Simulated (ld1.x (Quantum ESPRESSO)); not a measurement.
**Pseudopotential generation for Pm: TM, PBEsol**

Aim: build the potential from the settings below, then test how well it stands in for the atom: other configurations, scattering, ghost states and the plane-wave cutoff that it needs.

Method: ld1.x (Quantum ESPRESSO) 7.5, PBEsol, scalar-relativistic.

### Step 1. Settings

The settings as typed:

```json
{"element": "promethium (Pm, Z = 61)", "type": "norm-conserving Troullier–Martins (Kleinman–Bylander form)", "frozen core": "[Kr] 4d10", "valence charge": "15", "reference configuration": "4f5 5s2 5p6 5d0 6s0 6p0 (charge +2)", "partial waves": "5s (bound): rc 2.55 bohr; 5p (bound): rc 2.70 bohr; 5d (bound, empty): rc 2.10 bohr; 4f (bound): rc 1.60 bohr", "local potential": "all-electron potential smoothed inside 2.00 bohr (lloc = -2)", "core correction": "not asked for"}
```

The nodes and maxima of the atom's own shells, from an earlier all-electron run, set the scale for the radii.

All-electron outer shells of the reference configuration (PBEsol, scalar-relativistic, ld1.x):

| shell | level (eV) | outermost node (bohr) | outermost maximum (bohr) |
| --- | --- | --- | --- |
| 4p | -249.42 | 0.31 | 0.58 |
| 4d | -135.67 | 0.29 | 0.60 |
| 5s | -55.08 | 0.70 | 1.29 |
| 5p | -35.79 | 0.75 | 1.46 |
| 4f | -15.22 | – | 0.64 |
| 5d | -13.54 | 0.86 | 2.04 |
| 6s | -13.42 | 1.71 | 3.28 |
| 6p | -9.57 | 2.01 | 4.01 |

### Step 2. Generating the potential

Input file Pm.in:

```
 &input
   title='Pm', zed=61., rel=1, dft='PBESOL', iswitch=3,
   config='[Xe] 4f5 5d0 6s0 6p0',
   nld=4, rlderiv=2.95, eminld=-6.0, emaxld=5.0, deld=0.02
 /
 &inputp
   pseudotype=2, tm=.true., lloc=-2, rcloc=2.00,
   nlcc=.false.,
   file_pseudopw='Pm.UPF', file_wfcaegen='ae.wfc', file_wfcncgen='nc.wfc', file_beta='beta', file_chi='chi'
 /
4
5S  1  0   2.00   0.00  2.55  2.55  0.0
5P  2  1   6.00   0.00  2.70  2.70  0.0
5D  3  2   0.00   0.00  2.10  2.10  0.0
4F  4  3   5.00   0.00  1.60  1.60  0.0
 &test
   configts(1)='4f5 5s2 5p6 5d0 6s0 6p0'
 /
```

Command:

```console
$ ld1.x < Pm.in > Pm.out
```

Output in Pm.out (without the banner and most projector matrices):

```text
     Program LD1 v.7.5
     --------------------------- All-electron run ----------------------------

     Pm
     scalar relativistic calculation

     atomic number is 61.00
     dft =PBESOL   lsd =0 sic =0 latt =0  beta=0.20 tr2=1.0E-14
     Exchange-correlation= PBESOL
                           (   1   4  10   8   0   0   0)
     mesh =1259 r(mesh) = 100.89962 a.u. xmin = -7.00 dx = 0.01250
     1 Ry =  13.60569312 eV, c = 137.03599908

     n l     nl                  e(Ry)          e(Ha)          e(eV)
     1 0     1S 1( 2.00)     -3308.7633     -1654.3816    -45018.0177
     2 0     2S 1( 2.00)      -538.7873      -269.3937     -7330.5753
     2 1     2P 1( 6.00)      -481.3056      -240.6528     -6548.4957
     3 0     3S 1( 2.00)      -118.2182       -59.1091     -1608.4403
     3 1     3P 1( 6.00)      -100.1720       -50.0860     -1362.9090
     4 0     4S 1( 2.00)       -24.2536       -12.1268      -329.9865
     4 1     4P 1( 6.00)       -18.3321        -9.1660      -249.4209
     3 2     3D 1(10.00)       -75.4294       -37.7147     -1026.2689
     5 0     5S 1( 2.00)        -4.0485        -2.0243       -55.0828
     5 1     5P 1( 6.00)        -2.6305        -1.3153       -35.7901
     4 2     4D 1(10.00)        -9.9719        -4.9859      -135.6741
     4 3     4F 1( 5.00)        -1.1184        -0.5592       -15.2168
     5 2     5D 1( 0.00)        -0.9955        -0.4977       -13.5442
     6 0     6S 1( 0.00)        -0.9866        -0.4933       -13.4230
     6 1     6P 1( 0.00)        -0.7034        -0.3517        -9.5701

     final scf error:  4.9E-15 reached in  33 iterations

     Etot =  -20032.713119 Ry,  -10016.356560 Ha, -272558.947124 eV

     Ekin =   21366.765847 Ry,   10683.382923 Ha,  290709.659140 eV
     Encl =  -48662.301084 Ry,  -24331.150542 Ha, -662084.335213 eV
     Eh   =    7712.308186 Ry,    3856.154093 Ha,  104931.298454 eV
     Exc  =    -449.486068 Ry,    -224.743034 Ha,   -6115.569505 eV

     normalization and overlap integrals

     s(1S/1S) =  1.000000  <r> =   0.0232  <r2> =    0.0007  r(max) =   0.0148
     s(2S/2S) =  1.000000  <r> =   0.0990  <r2> =    0.0116  r(max) =   0.0843
     s(2P/2P) =  1.000000  <r> =   0.0871  <r2> =    0.0093  r(max) =   0.0673
     s(3S/3S) =  1.000000  <r> =   0.2606  <r2> =    0.0776  r(max) =   0.2379
     s(3P/3P) =  1.000000  <r> =   0.2589  <r2> =    0.0777  r(max) =   0.2350
     s(4S/4S) =  1.000000  <r> =   0.5931  <r2> =    0.3970  r(max) =   0.5497
     s(4P/4P) =  1.000000  <r> =   0.6281  <r2> =    0.4487  r(max) =   0.5779
     s(3D/3D) =  1.000000  <r> =   0.2363  <r2> =    0.0657  r(max) =   0.1924
     s(5S/5S) =  1.000000  <r> =   1.4378  <r2> =    2.3243  r(max) =   1.2861
     s(5P/5P) =  1.000000  <r> =   1.6780  <r2> =    3.1900  r(max) =   1.4574
     s(4D/4D) =  1.000000  <r> =   0.6887  <r2> =    0.5507  r(max) =   0.6000
     s(4F/4F) =  1.000000  <r> =   1.0339  <r2> =    1.4468  r(max) =   0.6387
     s(5D/5D) =  1.000000  <r> =   2.5569  <r2> =    7.6082  r(max) =   2.0424
     s(6S/6S) =  1.000000  <r> =   3.6134  <r2> =   14.5829  r(max) =   3.2842
     s(6P/6P) =  1.000000  <r> =   4.4112  <r2> =   21.7656  r(max) =   4.0113

     ------------------------ End of All-electron run ------------------------

     --------------------- Generating NC pseudopotential ---------------------

      Generating local potential from pseudized AE potential:
      Matching radius rcloc =   2.0000
      Enforcing V''(0)=0 (lloc=-2)

      Local pseudo, rcloc= 1.992 Estimated cut-off energy=     7.88 Ry

      Wfc   5S  rcut= 2.558  Using Troullier-Martins method

      Wfc   5P  rcut= 2.689  Using Troullier-Martins method

      Wfc   5D  rcut= 2.094  Using Troullier-Martins method

      Wfc   4F  rcut= 1.591  Using Troullier-Martins method

     ------------------- End of pseudopotential generation -------------------

     [... the all-electron block is printed once more ...]


     Computing logarithmic derivative in   2.95322
     Message from routine run_pseudo:
     Warning: convergence not achieved

       Warning: n=3, l=1 expected 1 nodes, found 2
       Setting wfc to zero for this iteration
       (This warning will only be printed once per wavefunction)

     Computing logarithmic derivative in   2.95322
     Computing the partial wave expansion
     R is outside the sphere for l=    0 j= 0.00
     R is outside the sphere for l=    1 j= 0.00
     R is outside the sphere for l=    2 j= 0.00
     R is outside the sphere for l=    3 j= 0.00

     ---------------------- Testing the pseudopotential ----------------------

     Pm
     scalar relativistic calculation

     atomic number is 61.00   valence charge is 15.00
     dft =PBESOL   lsd =0 sic =0 latt =0  beta=0.20 tr2=1.0E-14
     mesh =1259 r(mesh) = 100.89962 xmin = -7.00 dx = 0.01250

     n l     nl             e AE (Ry)        e PS (Ry)    De AE-PS (Ry)
     4 3     4F   1( 5.00)       -1.11842       -1.11841       -0.00000
     1 0     5S   1( 2.00)       -4.04851       -4.04851       -0.00000
     2 1     5P   1( 6.00)       -2.63052       -2.63052        0.00000
     3 2     5D   1( 0.00)       -0.99548       -0.99548       -0.00000
     2 0     6S   1( 0.00)       -0.98657       -0.97690       -0.00968  !
     3 1     6P   1( 0.00)       -0.70339       -0.70339        0.00000

     eps = 3.4E-12  iter =201

     Etot =  -20032.713119 Ry,  -10016.356560 Ha, -272558.947124 eV
     Etotps =  -134.515358 Ry,     -67.257679 Ha,   -1830.174679 eV

     Ekin =     116.997553 Ry,      58.498777 Ha,    1591.832803 eV
     Encl =    -269.454887 Ry,    -134.727443 Ha,   -3666.120503 eV
     Ehrt =     109.727408 Ry,      54.863704 Ha,    1492.917443 eV
     Ecxc =     -15.250010 Ry,      -7.625005 Ha,    -207.486950 eV
     Epseu=     -76.535423 Ry,     -38.267711 Ha,   -1041.317473 eV

     ---------------------- End of pseudopotential test ----------------------
```

Run time: 5 s. Hardware: 1 thread of Neoverse-V1, shared host. (Generation and the later configuration tests together.)

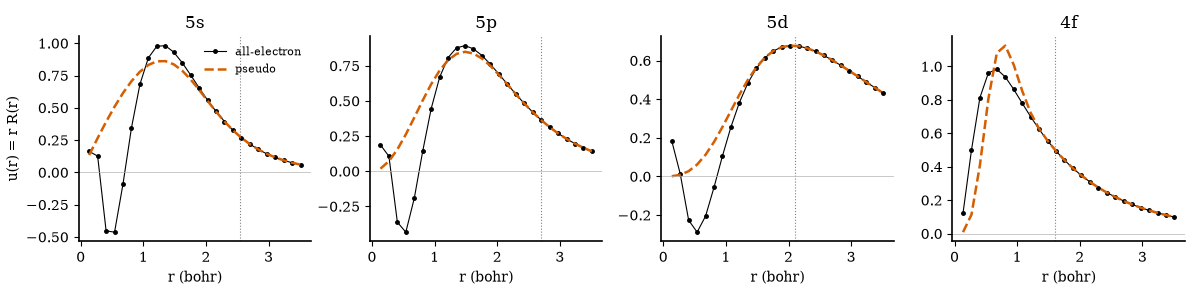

Bound waves of the atom and their pseudo partners (5s, 5p, 5d, 4f), with the matching radii dotted. The curves join 26 sampled radii, too few to resolve the innermost nodes.

[end of part 1 of 2]
